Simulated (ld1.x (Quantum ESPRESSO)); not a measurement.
V: pseudopotential generation

- system: vanadium (V, Z = 23), core [Ne] 3s2, reference valence 3p6 3d3 4s1.5 4p0 (an ion of charge +0.5), valence charge 11.
- method: PAW potential, PBE, scalar-relativistic, made with ld1.x (Quantum ESPRESSO) 7.5

### Input
```
 &input
   title='V', zed=23., rel=1, dft='PBE', iswitch=3,
   config='[Ar] 3d3 4s1.5 4p0 4f-2',
   nld=4, rlderiv=2.30, eminld=-6.0, emaxld=5.0, deld=0.02
 /
 &inputp
   pseudotype=3, lpaw=.true., tm=.true., lloc=3,
   nlcc=.true., new_core_ps=.true., rcore=0.70,
   which_augfun='BESSEL', rmatch_augfun=0.80,
   file_pseudopw='V.UPF', file_wfcaegen='ae.wfc', file_wfcncgen='nc.wfc', file_beta='beta', file_chi='chi', file_wfcusgen='us.wfc'
 /
7
4S  1  0   1.50   0.00  1.50  2.00  0.0
4S  1  0   0.00  -0.20  1.50  2.00  0.0
3P  2  1   6.00   0.00  1.90  2.10  0.0
4P  3  1   0.00   0.00  1.90  2.10  0.0
3D  3  2   3.00   0.00  0.90  1.15  0.0
3D  3  2   0.00  -0.10  0.90  1.15  0.0
4F  4  3  -2.00  -0.10  2.00  2.00  0.0
 &test
   configts(1)='3p6 3d3 4s1.5 4p0'
 /
```

Hardware: 1 CPU thread, shared host.

Command:
```bash
ld1.x < V.in > V.out
```

### The program's output
```
     Program LD1 v.7.5
     --------------------------- All-electron run ----------------------------

     V
     scalar relativistic calculation

     atomic number is 23.00
     dft =PBE   lsd =0 sic =0 latt =0  beta=0.20 tr2=1.0E-14
     Exchange-correlation= PBE
                           (   1   4   3   4   0   0   0)
     mesh =1181 r(mesh) = 100.93793 a.u. xmin = -7.00 dx = 0.01250
     1 Ry =  13.60569312 eV, c = 137.03599908

     n l     nl                  e(Ry)          e(Ha)          e(eV)
     1 0     1S 1( 2.00)      -394.5646      -197.2823     -5368.3244
     2 0     2S 1( 2.00)       -44.5562       -22.2781      -606.2181
     2 1     2P 1( 6.00)       -37.2449       -18.6224      -506.7426
     3 0     3S 1( 2.00)        -5.4281        -2.7140       -73.8524
     3 1     3P 1( 6.00)        -3.5033        -1.7516       -47.6647
     3 2     3D 1( 3.00)        -0.6417        -0.3209        -8.7311
     4 0     4S 1( 1.50)        -0.5661        -0.2831        -7.7027
     4 1     4P 1( 0.00)        -0.2955        -0.1477        -4.0202

     final scf error:  9.3E-15 reached in  26 iterations

     Etot =   -1897.785591 Ry,    -948.892795 Ha,  -25820.688362 eV

     Ekin =    1915.383476 Ry,     957.691738 Ha,   26060.119788 eV
     Encl =   -4511.164259 Ry,   -2255.582130 Ha,  -61377.516540 eV
     Eh   =     788.057836 Ry,     394.028918 Ha,   10722.073085 eV
     Exc  =     -90.062644 Ry,     -45.031322 Ha,   -1225.364696 eV

     normalization and overlap integrals

     s(1S/1S) =  1.000000  <r> =   0.0664  <r2> =    0.0059  r(max) =   0.0435
     s(2S/2S) =  1.000000  <r> =   0.3082  <r2> =    0.1123  r(max) =   0.2565
     s(2P/2P) =  1.000000  <r> =   0.2741  <r2> =    0.0926  r(max) =   0.2074
     s(3S/3S) =  1.000000  <r> =   0.9487  <r2> =    1.0386  r(max) =   0.8204
     s(3P/3P) =  1.000000  <r> =   1.0168  <r2> =    1.2189  r(max) =   0.8411
     s(3D/3D) =  1.000000  <r> =   1.4160  <r2> =    2.6776  r(max) =   0.8954
     s(4S/4S) =  1.000000  <r> =   3.1820  <r2> =   11.6095  r(max) =   2.6899
     s(4P/4P) =  1.000000  <r> =   4.1314  <r2> =   19.7746  r(max) =   3.3686

     ------------------------ End of All-electron run ------------------------

     --------------------- Generating PAW atomic setup --------------------

      Generating local pot.: lloc=3, matching radius rcloc =   2.0000

      Computing core charge for nlcc:

       r > 0.71 : true rho core
      Core charge pseudized with two Bessel functions
      Integrated core pseudo-charge :   3.40
      Wfc-us  4S rcutus= 1.993  Estimated cut-off energy=    29.76 Ry
      Wfc-us  4S rcutus= 1.993  Estimated cut-off energy=    30.12 Ry
      Wfc-us  3P rcutus= 2.095  Estimated cut-off energy=    19.88 Ry
      Wfc-us  4P rcutus= 2.095  Estimated cut-off energy=    37.81 Ry
      Wfc-us  3D rcutus= 1.150  Estimated cut-off energy=    85.18 Ry
      Wfc-us  3D rcutus= 1.150  Estimated cut-off energy=    86.88 Ry

     Required augmentation: BESSEL   radius:    0.800000
     Suggested rho cutoff for augmentation: 155.09 Ry

     Estimated PAW energy = -169.885064 Ryd

     The PAW screened D coefficients
     2.03098     2.56060     0.00000     0.00000     0.00000     0.00000
     2.56060     3.23114     0.00000     0.00000     0.00000     0.00000
     0.00000     0.00000    -2.49788     0.52163     0.00000     0.00000
     0.00000     0.00000     0.52163    -0.08935     0.00000     0.00000
     0.00000     0.00000     0.00000     0.00000    -1.86904    -1.40929
     0.00000     0.00000     0.00000     0.00000    -1.40929    -1.06045

     The PAW descreened D coefficients (US)
    -3.71250    -4.71780     0.00000     0.00000     0.00000     0.00000
    -4.71780    -5.99428     0.00000     0.00000     0.00000     0.00000
     0.00000     0.00000     8.67202    -2.21357     0.00000     0.00000
     0.00000     0.00000    -2.21357    -4.86363     0.00000     0.00000
     0.00000     0.00000     0.00000     0.00000     0.16120     0.15948
     0.00000     0.00000     0.00000     0.00000     0.15948     0.15183

     ------------------- End of pseudopotential generation -------------------

     --------------------------- All-electron run ----------------------------

     V
     scalar relativistic calculation

     atomic number is 23.00
     dft = SLA  PW   PBX  PBC   lsd =0 sic =0 latt =0  beta=0.20 tr2=1.0E-14
     Exchange-correlation=  SLA  PW   PBX  PBC
                           (   1   4   3   4   0   0   0)
     mesh =1181 r(mesh) = 100.93793 a.u. xmin = -7.00 dx = 0.01250
     1 Ry =  13.60569312 eV, c = 137.03599908

     n l     nl                  e(Ry)          e(Ha)          e(eV)
     1 0     1S 1( 2.00)      -394.5646      -197.2823     -5368.3244
     2 0     2S 1( 2.00)       -44.5562       -22.2781      -606.2181
     2 1     2P 1( 6.00)       -37.2449       -18.6224      -506.7426
     3 0     3S 1( 2.00)        -5.4281        -2.7140       -73.8524
     3 1     3P 1( 6.00)        -3.5033        -1.7516       -47.6647
     3 2     3D 1( 3.00)        -0.6417        -0.3209        -8.7311
     4 0     4S 1( 1.50)        -0.5661        -0.2831        -7.7027
     4 1     4P 1( 0.00)        -0.2955        -0.1477        -4.0202

     final scf error:  9.3E-15 reached in  26 iterations

     Etot =   -1897.785591 Ry,    -948.892795 Ha,  -25820.688362 eV

     Ekin =    1915.383476 Ry,     957.691738 Ha,   26060.119788 eV
     Encl =   -4511.164259 Ry,   -2255.582130 Ha,  -61377.516540 eV
     Eh   =     788.057836 Ry,     394.028918 Ha,   10722.073085 eV
     Exc  =     -90.062644 Ry,     -45.031322 Ha,   -1225.364696 eV

     normalization and overlap integrals

     s(1S/1S) =  1.000000  <r> =   0.0664  <r2> =    0.0059  r(max) =   0.0435
     s(2S/2S) =  1.000000  <r> =   0.3082  <r2> =    0.1123  r(max) =   0.2565
     s(2P/2P) =  1.000000  <r> =   0.2741  <r2> =    0.0926  r(max) =   0.2074
     s(3S/3S) =  1.000000  <r> =   0.9487  <r2> =    1.0386  r(max) =   0.8204
     s(3P/3P) =  1.000000  <r> =   1.0168  <r2> =    1.2189  r(max) =   0.8411
     s(3D/3D) =  1.000000  <r> =   1.4160  <r2> =    2.6776  r(max) =   0.8954
     s(4S/4S) =  1.000000  <r> =   3.1820  <r2> =   11.6095  r(max) =   2.6899
     s(4P/4P) =  1.000000  <r> =   4.1314  <r2> =   19.7746  r(max) =   3.3686

     ------------------------ End of All-electron run ------------------------

     Computing logarithmic derivative in   2.30084

       Warning: n=1, l=0 expected 0 nodes, found 1
       Setting wfc to zero for this iteration
       (This warning will only be printed once per wavefunction)

       Zero norm: self consistency problem; state:  3 (l=  0, j=0.0)

       Warning: n=2, l=1 expected 0 nodes, found 1
       Setting wfc to zero for this iteration
       (This warning will only be printed once per wavefunction)

       Zero norm: self consistency problem; state:  1 (l=  1, j=0.0)
       Zero norm: self consistency problem; state:  3 (l=  0, j=0.0)
       Zero norm: self consistency problem; state:  1 (l=  1, j=0.0)
       Zero norm: self consistency problem; state:  3 (l=  0, j=0.0)
       Zero norm: self consistency problem; state:  3 (l=  0, j=0.0)
       Zero norm: self consistency problem; state:  1 (l=  1, j=0.0)
       Zero norm: self consistency problem; state:  3 (l=  0, j=0.0)
       Zero norm: self consistency problem; state:  1 (l=  1, j=0.0)

 %%%%%%%%%%%%%%%%%%%%%%%%%%%%%%%%%%%%%%%%%%%%%%%%%%%%%%%%%%%%%%%%%%%%%%%%%%%%%%
     Error in routine new_paw_hamiltonian (1):
     negative rho
 %%%%%%%%%%%%%%%%%%%%%%%%%%%%%%%%%%%%%%%%%%%%%%%%%%%%%%%%%%%%%%%%%%%%%%%%%%%%%%

     stopping ...
```

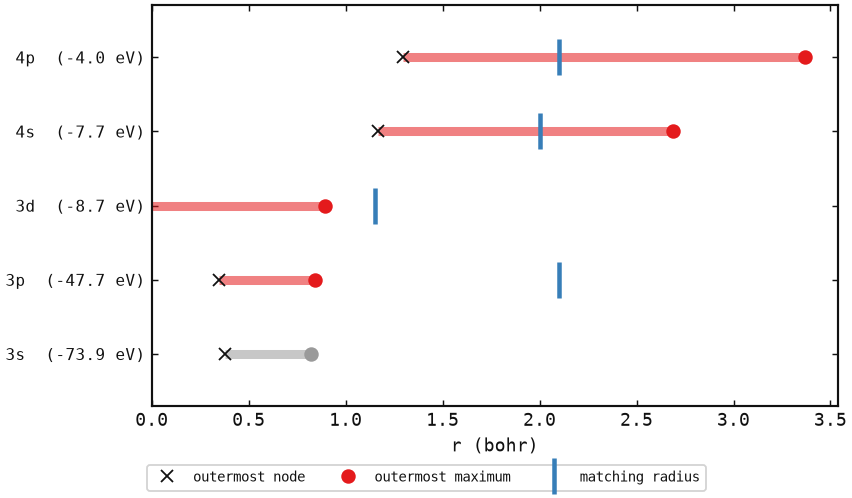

Fig. 1: Outer shells of the all-electron reference atom: each bar runs from the outermost node (or the nucleus) to the outermost maximum of u(r); the tick is the radius chosen for the pseudo-wave. Shells without a tick have no pseudo-wave of their own. Levels, nodes and maxima are from ld1.x, scalar-relativistic.

- Radii against the shells: 3p: 2.10 bohr, outside the maximum; 3d: 1.15 bohr, outside the maximum; 4s: 2.00 bohr, between node and maximum; 4p: 2.10 bohr, between node and maximum.

### What the run reported

| quantity | value |
| --- | --- |
| outcome | ended with an error |

### Diagnosis

The generator stopped with the message “new_paw_hamiltonian: negative rho”. In words: the spherical valence density built from the smooth waves and the augmentation charge turned negative at some radius.

The run behind this lasted 0.48 s of wall time on one thread (processor not recorded).
